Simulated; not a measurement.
# B4O3: what a guessed cell relaxes into, part 4 of 4

Where does this trial cell of B4O3 go when cell and atoms are let free?

DFT PBE, scalar-relativistic, plane waves, PAW.

### Step 6. Relaxation repeated from the relaxed cell

The input, input.yaml:

```yaml
crystal:
  lattice:
    - [2.3370420068, 0.0, 0.0]
    - [-1.1685210034, 2.0239377476, 0.0]
    - [0.0, 0.0, 14.5094493012]
  atoms:
    - { symbol: B, position: [0.0, 0.0, 0.5584714466] }
    - { symbol: B, position: [0.0, 0.0, 0.9009218019] }
    - { symbol: B, position: [0.0, 0.0, 0.0990781981] }
    - { symbol: B, position: [0.0, 0.0, 0.4415285534] }
    - { symbol: O, position: [0.3333333333, 0.6666666667, 0.8532804042] }
    - { symbol: O, position: [0.3333333333, 0.6666666667, 0.0] }
    - { symbol: O, position: [0.3333333333, 0.6666666667, 0.1467195958] }
basis:
  ecutwfc: 420
kpoints:
  mp_grid: { grid: [18, 18, 4] }
hamiltonian:
  xc: pbe
scf:
  occupations: { method: gaussian, width: 0.1 }
output:
  forces: true
  stress: true
  eigenvalues: true
  write_density: true
  write_potential: true
  elf: true
  volumetric_format: npy
relax:
  adjacent_minimum: "off"
  f_tol: 0.01
  max_steps: 80
  cell: { stress_tol: 0.05 }
```

On the command line:

```bash
> dft run input.yaml --threads 1 --pin off --max-ram 2048MiB --backend cpu --events-out ev --progress --plain --runs-dir out
```

Log:

```text
Warning: RAYON_NUM_THREADS=1 ignored (pool sized by the plan → 1); use --threads N
Engine: dft, aarch64-unknown-linux-gnu
Pseudopotentials: kind: paw
Pseudopotential: B, paw, valence charge 3, recommended cutoff 420 eV (normal), B.paw
Pseudopotential: O, paw, valence charge 6, recommended cutoff 420 eV (normal), O.paw
Functional definition: PBE
  parameter kappa = 0.804
  parameter beta = 0.06672455060314922
  exchange = pbe_x(kappa = kappa, mu = beta*pi^2/3)
  correlation = pbe_c(beta = beta)
Crystal: 7 atoms, lattice volume = 68.630 Å³
Basis set: ecut = 420 eV, 1321 PW (Γ), exchange–correlation on 32×32×200 points (8 copies of the dense FFT grid, shifted against one another)
Bands: 22, of which v1, the nominal top of the filled ones, is band 15 counted from 1 (14 counted from 0)
Symmetry: 12 space group operations
Space group: P-6m2 (ITA 187), of the structure as read, at distance tolerance 4.1e-5 Å
k-points: 111 of 1296 (time reversal used)
Non-local potential: B, projectors of the file, l = 0: 2, l = 1: 2, l = 2: 1
Non-local potential: O, projectors of the file, l = 0: 2, l = 1: 2, l = 2: 1
PAW form: soft (Blöchl's): semilocal exchange-correlation on the pseudo side does not see the compensation charge
PAW one-centre angular grid: B, 110 points (default); XC on 64 Gauss nodes
PAW one-centre angular grid: O, 110 points (default); XC on 64 Gauss nodes
Initial density: superposition of atomic densities (neutral atoms: chi_scale 0, normalization atom), corrected by the library's trained network
Initial wavefunctions: pseudopotential atomic-orbital guess
Functional: x = pbe(κ = 0.804, μ = 0.2195149727645171), c = pbe(β = 0.06672455060314922)
SCF iter   1: F=—  HF=-2319.050645 eV  |F-HF|=—  |Δ(HF+E_count)|=         —  Δρ=2.56e-2  dr2=1.22e0  ethr=1.77e-3  ⟨swp⟩=6.2  Hψ=12890  notcnv=0
preconditioner: auto → LDOS  [insulator: Δε(μ)=0.132 eV  Ē_g=14.249 eV  σ=0.100 eV  W_gap=0.64  n_scr=10 (ndim 8)  ℏωp=24.6 eV  f_vac=0.193  D(μ)=0.50/eV (n_scr^D=4)  ε∞_Penn≈4.0  β→1.0]
SCF iter   2: F=—  HF=-2319.854885 eV  |F-HF|=—  |Δ(HF+E_count)|=   8.04e-1  Δρ=9.89e-2  dr2=1.29e1  ethr=1.77e-3  ⟨swp⟩=3.5  Hψ=5893  notcnv=0  defer=273  recentre
SCF iter   3: F=—  HF=-2318.872443 eV  |F-HF|=—  |Δ(HF+E_count)|=   9.82e-1  Δρ=1.19e-2  dr2=2.88e-1  ethr=1.77e-3  ⟨swp⟩=3.1  Hψ=5740  notcnv=0  defer=197
SCF iter   4: F=—  HF=-2318.833390 eV  |F-HF|=—  |Δ(HF+E_count)|=   3.91e-2  Δρ=5.39e-3  dr2=8.63e-2  ethr=9.59e-4  ⟨swp⟩=2.1  Hψ=3696  notcnv=0  defer=237
SCF iter   5: F=—  HF=-2318.827225 eV  |F-HF|=—  |Δ(HF+E_count)|=   6.16e-3  Δρ=4.03e-3  dr2=3.98e-2  ethr=2.88e-4  ⟨swp⟩=1.1  Hψ=2445  notcnv=0  defer=237
SCF iter   6: F=—  HF=-2318.822351 eV  |F-HF|=—  |Δ(HF+E_count)|=   4.87e-3  Δρ=2.15e-3  dr2=1.98e-2  ethr=1.33e-4  ⟨swp⟩=1.2  Hψ=2193  notcnv=0  defer=237
SCF iter   7: F=—  HF=-2318.818426 eV  |F-HF|=—  |Δ(HF+E_count)|=   3.93e-3  Δρ=1.22e-3  dr2=8.81e-3  ethr=6.60e-5  ⟨swp⟩=1.2  Hψ=3109  notcnv=0  defer=240
SCF iter   8: F=—  HF=-2318.816680 eV  |F-HF|=—  |Δ(HF+E_count)|=   1.75e-3  Δρ=1.01e-3  dr2=4.11e-3  ethr=2.94e-5  ⟨swp⟩=1.9  Hψ=2879  notcnv=0  defer=240
SCF iter   9: F=—  HF=-2318.816676 eV  |F-HF|=—  |Δ(HF+E_count)|=   4.32e-6  Δρ=7.93e-4  dr2=2.93e-3  ethr=1.37e-5  ⟨swp⟩=1.4  Hψ=3225  notcnv=0  defer=217
SCF iter  10: F=—  HF=-2318.816376 eV  |F-HF|=—  |Δ(HF+E_count)|=   3.00e-4  Δρ=3.42e-4  dr2=4.73e-4  ethr=9.77e-6  ⟨swp⟩=1.1  Hψ=2288  notcnv=0  defer=215
SCF iter  11: F=—  HF=-2318.816350 eV  |F-HF|=—  |Δ(HF+E_count)|=   2.57e-5  Δρ=2.77e-4  dr2=4.09e-4  ethr=1.58e-6  ⟨swp⟩=1.8  Hψ=2760  notcnv=0  defer=214
SCF iter  12: F=—  HF=-2318.816316 eV  |F-HF|=—  |Δ(HF+E_count)|=   3.44e-5  Δρ=6.23e-5  dr2=1.58e-5  ethr=1.36e-6  ⟨swp⟩=1.0  Hψ=2207  notcnv=0  defer=214
SCF iter  13: F=—  HF=-2318.816331 eV  |F-HF|=—  |Δ(HF+E_count)|=   1.50e-5  Δρ=4.03e-5  dr2=7.06e-6  ethr=5.25e-8  ⟨swp⟩=1.9  Hψ=2984  notcnv=0  defer=214
SCF iter  14: F=—  HF=-2318.816330 eV  |F-HF|=—  |Δ(HF+E_count)|=   4.79e-7  Δρ=1.64e-5  dr2=1.05e-6  ethr=2.35e-8  ⟨swp⟩=1.0  Hψ=2184  notcnv=0  defer=214
SCF iter  15: F=-2318.816330 eV  HF=-2318.816330 eV  |F-HF|=9.70e-9  |Δ(HF+E_count)|=   7.97e-8  Δρ=1.86e-6  dr2=1.19e-8  ethr=3.33e-10  ⟨swp⟩=15.0  Hψ=19171  notcnv=0
SCF 1 converged in 15 iterations: F = -2318.816330 eV  dr2 = 1.19e-8
relax step   1: F+E_penalty+E_count = -2318.81633001 eV  Δ(F+E_penalty+E_count) = +0.000e0 eV  max|allowed force component| = 2.307e-2 eV/Å  Δτ_max = 0.0000 Å  P = +0.010 GPa  Ω = 68.630 Å³  (15 SCF iters, dr2 threshold 1.00e-7 eV, accepted)
Crystal: 7 atoms, lattice volume = 68.664 Å³
Initial density: handed on by an earlier stage of this run
Initial wavefunctions: those handed on with the density
iter 1 solved again at ethr=5.91e-8 eV; its pass at ethr=3.10e-3 eV (dr2=1.77e-5 eV) is discarded
SCF iter   1: F=—  HF=-2318.816210 eV  |F-HF|=—  |Δ(HF+E_count)|=         —  Δρ=1.31e-4  dr2=1.59e-5  ethr=5.91e-8  ⟨swp⟩=2.1  Hψ=14761  notcnv=0
preconditioner: auto → LDOS  [insulator: Δε(μ)=0.106 eV  Ē_g=14.185 eV  σ=0.100 eV  W_gap=0.53  n_scr=10 (ndim 8)  ℏωp=24.5 eV  f_vac=0.196  D(μ)=0.34/eV (n_scr^D=4)  ε∞_Penn≈4.0  β→1.0]
SCF iter   2: F=—  HF=-2318.816227 eV  |F-HF|=—  |Δ(HF+E_count)|=   1.66e-5  Δρ=8.82e-5  dr2=1.03e-5  ethr=5.30e-8  ⟨swp⟩=2.0  Hψ=3880  notcnv=0
SCF iter   3: F=—  HF=-2318.816225 eV  |F-HF|=—  |Δ(HF+E_count)|=   2.28e-6  Δρ=4.02e-5  dr2=1.10e-6  ethr=3.44e-8  ⟨swp⟩=2.0  Hψ=3694  notcnv=0
SCF iter   4: F=-2318.816224 eV  HF=-2318.816224 eV  |F-HF|=1.71e-8  |Δ(HF+E_count)|=   2.64e-7  Δρ=5.93e-6  dr2=2.78e-8  ethr=1.11e-10  ⟨swp⟩=8.8  Hψ=18095  notcnv=0
SCF 2 converged in 4 iterations: F = -2318.816224 eV  dr2 = 2.78e-8
relax step   2: F+E_penalty+E_count = -2318.81622435 eV  Δ(F+E_penalty+E_count) = +1.057e-4 eV  max|allowed force component| = 1.297e-2 eV/Å  Δτ_max = 0.0007 Å  P = -0.002 GPa  Ω = 68.664 Å³  energy of the carried Pulay correction = -1.253e-4 eV  (4 SCF iters, dr2 threshold 3.33e-8 eV, accepted)
Crystal: 7 atoms, lattice volume = 68.710 Å³
iter 1 solved again at ethr=1.39e-7 eV; its pass at ethr=3.10e-3 eV (dr2=4.16e-5 eV) is discarded
SCF iter   1: F=—  HF=-2318.816050 eV  |F-HF|=—  |Δ(HF+E_count)|=         —  Δρ=2.19e-4  dr2=3.95e-5  ethr=1.39e-7  ⟨swp⟩=2.2  Hψ=14504  notcnv=0
preconditioner: auto → LDOS  [insulator: Δε(μ)=0.106 eV  Ē_g=14.187 eV  σ=0.100 eV  W_gap=0.53  n_scr=10 (ndim 8)  ℏωp=24.5 eV  f_vac=0.197  D(μ)=0.34/eV (n_scr^D=4)  ε∞_Penn≈4.0  β→1.0]
SCF iter   2: F=—  HF=-2318.816067 eV  |F-HF|=—  |Δ(HF+E_count)|=   1.72e-5  Δρ=9.12e-5  dr2=1.41e-5  ethr=1.32e-7  ⟨swp⟩=2.2  Hψ=3727  notcnv=0
SCF iter   3: F=—  HF=-2318.816064 eV  |F-HF|=—  |Δ(HF+E_count)|=   2.66e-6  Δρ=5.11e-5  dr2=2.05e-6  ethr=4.70e-8  ⟨swp⟩=2.1  Hψ=3665  notcnv=0
SCF iter   4: F=—  HF=-2318.816063 eV  |F-HF|=—  |Δ(HF+E_count)|=   1.49e-6  Δρ=9.73e-6  dr2=8.70e-8  ethr=6.82e-9  ⟨swp⟩=2.1  Hψ=3575  notcnv=0
SCF iter   5: F=-2318.816063 eV  HF=-2318.816063 eV  |F-HF|=1.77e-11  |Δ(HF+E_count)|=   6.95e-9  Δρ=2.18e-6  dr2=1.74e-9  ethr=3.50e-11  ⟨swp⟩=7.9  Hψ=16595  notcnv=0
SCF 3 converged in 5 iterations: F = -2318.816063 eV  dr2 = 1.74e-9
relax step   3: F+E_penalty+E_count = -2318.81606257 eV  Δ(F+E_penalty+E_count) = +1.618e-4 eV  max|allowed force component| = 1.413e-3 eV/Å  Δτ_max = 0.0013 Å  P = -0.004 GPa  Ω = 68.710 Å³  energy of the carried Pulay correction = -2.952e-4 eV  (5 SCF iters, dr2 threshold 1.05e-8 eV, accepted)
Initial wavefunctions: pseudopotential atomic-orbital guess (no wavefunctions were taken with the density)
iter 1 solved again at ethr=2.71e-7 eV; its pass at ethr=3.10e-3 eV (dr2=8.13e-5 eV) is discarded
SCF iter   1: F=—  HF=-2318.816302 eV  |F-HF|=—  |Δ(HF+E_count)|=         —  Δρ=5.34e-5  dr2=7.42e-8  ethr=2.71e-7  ⟨swp⟩=3.9  Hψ=19951  notcnv=0
eigensolver tolerance schedule: the retry pair's looser diagonalisation over-reported the residual by 1094.77 of it (diagonalisation noise at 0.11 of the residual, at the tolerance the schedule requests for it); recorded, not acted on — ethr = c·dr2/N_el stays at c = 1.0e-1
preconditioner: auto → LDOS  [insulator: Δε(μ)=0.101 eV  Ē_g=14.187 eV  σ=0.100 eV  W_gap=0.51  n_scr=10 (ndim 8)  ℏωp=24.5 eV  f_vac=0.197  D(μ)=0.35/eV (n_scr^D=4)  ε∞_Penn≈4.0  β→1.0]
SCF iter   2: F=—  HF=-2318.816361 eV  |F-HF|=—  |Δ(HF+E_count)|=   5.88e-5  Δρ=9.70e-6  dr2=8.70e-8  ethr=2.47e-10  ⟨swp⟩=3.1  Hψ=5601  notcnv=0
SCF iter   3: F=—  HF=-2318.816361 eV  |F-HF|=—  |Δ(HF+E_count)|=   4.81e-9  Δρ=7.66e-6  dr2=5.17e-8  ethr=2.47e-10  ⟨swp⟩=2.1  Hψ=3816  notcnv=0
SCF iter   4: F=—  HF=-2318.816361 eV  |F-HF|=—  |Δ(HF+E_count)|=   7.91e-9  Δρ=1.71e-6  dr2=1.98e-9  ethr=1.72e-10  ⟨swp⟩=2.2  Hψ=3427  notcnv=0
SCF iter   5: F=—  HF=-2318.816361 eV  |F-HF|=—  |Δ(HF+E_count)|=   1.78e-9  Δρ=9.68e-7  dr2=7.74e-10  ethr=6.61e-12  ⟨swp⟩=2.3  Hψ=3923  notcnv=0
SCF iter   6: F=-2318.816361 eV  HF=-2318.816361 eV  |F-HF|=9.09e-13  |Δ(HF+E_count)|=  1.46e-11  Δρ=1.08e-7  dr2=4.53e-12  ethr=1.00e-12  ⟨swp⟩=6.2  Hψ=14678  notcnv=0
SCF 4 converged in 6 iterations: F = -2318.816361 eV  dr2 = 4.53e-12
relax step   4: F+E_penalty+E_count = -2318.81636103 eV  Δ(F+E_penalty+E_count) = -2.985e-4 eV  max|allowed force component| = 1.320e-3 eV/Å  Δτ_max = 0.0000 Å  P = +0.003 GPa  Ω = 68.710 Å³  stress off target by 4.86e-2 GPa  SCF on the basis re-selected at this cell (its energy is not comparable with the rows above)  (6 SCF iters)
basis re-selected at this cell: Δ(F+E_penalty+E_count) = -2.985e-4 eV, ΔP = +0.008 GPa vs the last step (what re-selecting the basis moved, of the pressure what is left beyond the Pulay correction that the steps carried, after the strain that the cell walked since its last selection, with what the two solves' SCF thresholds leave and, on support functions, any second-order correction that the steps lacked; it is no measure of the basis error at this ecutwfc). This SCF's stress stands 4.86e-2 GPa from its target on what of the cell is left free (relax.cell.stress_tol is 5.00e-2 GPa) and its largest allowed force component is 1.32e-3 eV/Å (relax.f_tol is 1.00e-2 eV/Å): within both
SCF converged after 6 iterations
Free energy (F): -2318.816361 eV
Harris-Foulkes:  -2318.816361 eV  (|F-HF|=9.09e-13)
Internal energy: -2318.814589 eV  (E = F + TS)
E sigma→0 (E₀):  -2318.815475 eV
Entropy (-TS):   -0.001772 eV (-0.253 meV/atom)
Fermi energy:    5.946223 eV
--- Per-component energies (eV) ---
  E_band       = -109.686269
  E_kinetic    = 710.643077
  E_local      = -5980.899549  (includes V_loc(G=0)·N_el)
  E_nonlocal   = 191.187361
  E_hartree    = 2757.889486
  E_xc         = -344.122351
  E_vxc        = -427.935664  (∫ρ·V_xc dr)
  E_paw        = -788.797279  (= ΣΔE_a)
  E_vpaw       = -118.467989  (= ΣTr[D̂ρ^β])
  E_aug_tail   = 0.007536  (compensation charges beyond the density's cutoff)
  E_ewald      = 1135.277129
  E_smearing   = -0.001772  (= −TS)
  E_closure    = 0.000000  (closes the sum)
  Σ components = -2318.816361   (vs F -2318.816361, Δ=0.00e0)
--- Forces (eV/Å), atoms counted from 1 ---
  atom   1  B      0.00000000     0.00000000    -0.00067665
  atom   2  B      0.00000000     0.00000000     0.00059361
  atom   3  B      0.00000000     0.00000000    -0.00059361
  atom   4  B      0.00000000     0.00000000     0.00067665
  atom   5  O      0.00000000    -0.00000000    -0.00132048
  atom   6  O     -0.00000000    -0.00000000     0.00000000
  atom   7  O     -0.00000000    -0.00000000     0.00132048
  max |Σ_I F_I| component: 3.70e-16 eV/Å
--- Stress (GPa, compression-positive) ---
       -0.019355      -0.000000       0.000000
       -0.000000      -0.019355      -0.000000
        0.000000      -0.000000       0.048590
  P = ⅓ Tr σ = 0.0033 GPa (0.033 kbar)
--- Band table (eV; the first three rows and the last of 111) ---
  k-point 0: bands = ["-19.9839", "-19.6659", "-15.1898", "-6.7101", "-5.8269", "-2.1074", "-1.7504", "1.1051", "1.1051", "1.1684", "1.1684", "1.7812", "2.5383", "5.9157", "5.9157", "8.5301", "10.2100", "12.1325", "12.3901", "14.2779", "14.2779", "14.3067"]
  k-point 1: bands = ["-19.9839", "-19.6659", "-15.1898", "-6.7101", "-5.8266", "-2.1146", "-1.7410", "1.1052", "1.1052", "1.1687", "1.1687", "1.7640", "2.5565", "5.9159", "5.9159", "8.4907", "10.3322", "11.7905", "12.6922", "14.2278", "14.2780", "14.2780"]
  k-point 2: bands = ["-19.9839", "-19.6659", "-15.1898", "-6.7102", "-5.8264", "-2.1218", "-1.7320", "1.1051", "1.1051", "1.1687", "1.1687", "1.7474", "2.5738", "5.9158", "5.9158", "8.4536", "10.4762", "11.5563", "12.8682", "14.1496", "14.2780", "14.2780"]
  k-point 110: bands = ["-16.2744", "-16.0440", "-11.3433", "-5.9286", "-5.7514", "-5.6379", "-5.5908", "-1.6232", "-1.4064", "0.3208", "0.6020", "2.3441", "3.4108", "3.4108", "4.2663", "7.3272", "7.4999", "7.5001", "8.0068", "9.0670", "10.0954", "12.6840"]
--- Relaxed structure (3 steps of the walk, 3 accepted, 1 SCFs on fresh bases) ---
  F+E_penalty+E_count = -2318.81636103 eV   max|allowed force component| = 1.320e-3 eV/Å   (the final SCF, on the basis selected at the relaxed cell)
  cell:  # Å, volume = 68.7099 Å³
    - [2.337083025574137, 0.0, 0.0]
    - [-1.1685415127870684, 2.0239732709005995, 0.0]
    - [0.0, 0.0, 14.525821884114965]
  atoms:
    - { symbol: B, position: [-1.0573552616939388e-17, -7.401486830888227e-17, 0.5584146720193272] }
    - { symbol: B, position: [-1.0573552616939409e-17, -7.40148683088823e-17, 0.9009556689441945] }
    - { symbol: B, position: [-1.0573552616939415e-17, -7.40148683088823e-17, 0.09904433105580542] }
    - { symbol: B, position: [-1.0573552616939403e-17, -7.401486830888229e-17, 0.4415853279806728] }
    - { symbol: O, position: [0.3333333333333333, 0.6666666666666665, 0.8534226006197112] }
    - { symbol: O, position: [0.3333333333333333, 0.6666666666666665, 0.0] }
    - { symbol: O, position: [0.3333333333333333, 0.6666666666666665, 0.14657739938028863] }
```

Wall time 73 s (1 thread of Arm Neoverse V2, shared host); peak memory 0.45 GiB.

The steps of the relaxation:

| step | energy from step 1 (eV/cell) | largest force component (eV/Å) | pressure (GPa) | volume (Å³) |
| --- | --- | --- | --- | --- |
| 1 | 0.0000 | 0.0231 | 0.01 | 68.63 |
| 2 | 0.0001 | 0.0130 | 0.00 | 68.66 |
| 3 | 0.0003 | 0.0014 | 0.00 | 68.71 |
| 4 | 0.0000 | 0.0013 | 0.00 | 68.71 |

Step 1 is the start. Step 4 repeats the geometry before it on a plane-wave basis chosen anew for that cell, so its energy need not be comparable with the rows above.

|  | before | after | change |
| --- | --- | --- | --- |
| a (Å) | 2.337 | 2.337 | 0.0 % |
| b (Å) | 2.337 | 2.337 | 0.0 % |
| c (Å) | 14.509 | 14.526 | +0.1 % |
| volume (Å³/atom) | 9.80 | 9.82 | +0.1 % |
| shortest distance (Å) | 1.516 | 1.516 | 0.0 % |
| space group (0.01 Å) | P-6m2 | P-6m2 | same |

The run keeps the 12 symmetry operations of the start, so it could not have lowered the symmetry.

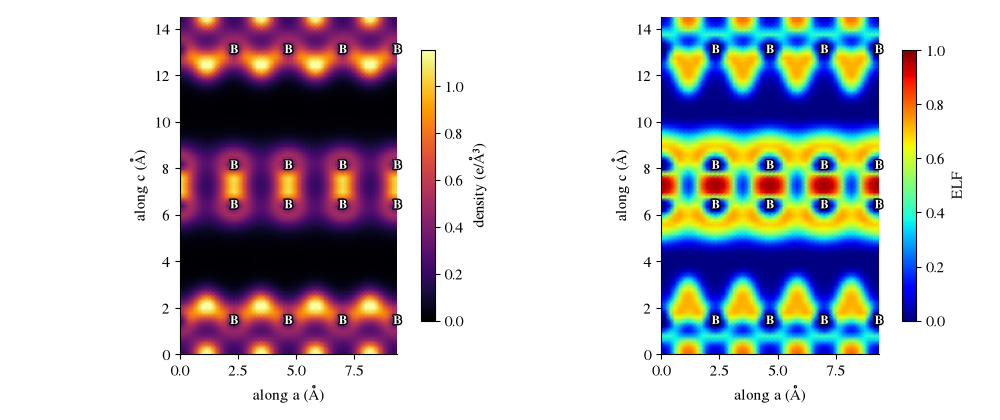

Density (left) and ELF (right) in a lattice plane of the grid's cell (edges 2.34 and 14.53 Å, at 1.000 of the third edge), which holds B. Only atoms in the plane are labelled; the density scale stops at 1.15 e/Å³. Both are smooth fields of the valence electrons: close to the nuclei they are not physical.

Outside the cores ELF peaks at 0.97 on the B–B line, 0.7 Å from B; 0.91 beside O, off the lines to its neighbours, 0.7 Å from O; 0.89 on the O–B line, 0.8 Å from O.

### Step 7. Outcome

What follows sums up all 4 parts. Changes of volume or cell count from the first structure of part 1.

| quantity | value |
| --- | --- |
| symmetry at the end (tolerance 0.05 Å) | space group P-6m2 (No. 187) |
| conventional cell | a = 2.337 Å, b = 2.337 Å, c = 14.526 Å, α = 90.00°, β = 90.00°, γ = 120.00° |
| volume | 9.82 Å³/atom |
| energy over the elements (uncorrected; H, N, O, F and Cl as molecules) | -0.04 eV/atom |
| gap on the mesh | none (metal) |

The space group P-6m2 (No. 187) is kept, and the volume per atom grows by 44.5 % from the first guess. The formation energy of this structure is too near zero to say whether it is bound against the elements. No finished test with a distortion of lower symmetry is shown, so the end may be a saddle point. The final runs have no spin polarisation, so no magnetic state was tried and one may lie lower. Layers here are held mostly by dispersion, which this level lacks, so their spacing and the stiffness across them are unreliable there.
